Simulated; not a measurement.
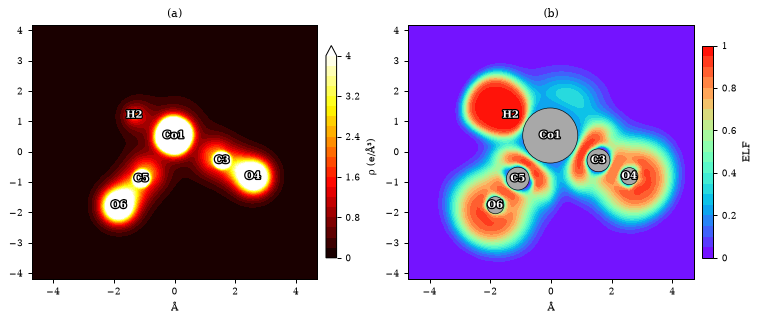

Figure. C4HCoO4 (CoH(CO)4). (a) electron density; (b) electron localisation function on the plane of atoms H2, Co1 and C5. Grey discs cover the atomic cores in the ELF map.

Geometry: r2SCAN-D4/def2-SVP.

All numbers below come from RKS PBE0-D4/def2-TZVP.

Input

```
crystal:
  periodic: [false, false, false]
  atoms:
    - {symbol: Co, position_ang: [-0.000166, 0.000182, 0.067076]}
    - {symbol: H, position_ang: [-0.003847, 0.004137, 1.540781]}
    - {symbol: C, position_ang: [0.004015, -0.003998, -1.719129]}
    - {symbol: O, position_ang: [0.006619, -0.006603, -2.864517]}
    - {symbol: C, position_ang: [1.749449, 0.003854, 0.371601]}
    - {symbol: O, position_ang: [2.867130, 0.006336, 0.631477]}
    - {symbol: C, position_ang: [-0.878785, 1.515107, 0.361524]}
    - {symbol: O, position_ang: [-1.440319, 2.483215, 0.614934]}
    - {symbol: C, position_ang: [-0.873134, -1.516630, 0.369015]}
    - {symbol: O, position_ang: [-1.430951, -2.485600, 0.627249]}
basis:
  gaussian: {orbitals: def2-TZVP, initial_orbitals: start.molden}
hamiltonian: {xc: pbe0, dispersion: d4}
scf: {omitted_lower_state_checks: [starts]}
output: {orbitals: {seedname: orbitals}}
```

Command:

```sh
dft run in.yaml --threads 4 --pin off --events-out ev --progress --plain --max-ram 8704MiB
```

Read the bonding off the picture.

- Atoms in the plane: Co, H, C and O.
- C–O (1.15 Å): ρ at the midpoint is about 4 e/Å³; the ELF peaks at about 0.85 between the atoms; a short, multiple covalent bond.
- C–Co (1.79 Å): ρ is about 0.95 e/Å³ halfway; the ELF peaks at about 0.95 in the valence shell of C, 0.6 Å from its nucleus, and is about 0.25 at the midpoint.
- Co–H (1.47 Å): the density is about 1.4 e/Å³ at the midpoint; the ELF climbs to about 1 towards the hydrogen.
- The ELF also peaks beside O6 and O4, away from the bonds: lone-pair regions.

Run time: the PBE0-D4/def2-TZVP single point behind this (10 atoms in its input) needed 8.5 s (wall time) on 4 threads of Arm Neoverse V2. The host was shared, and the program was a development build.
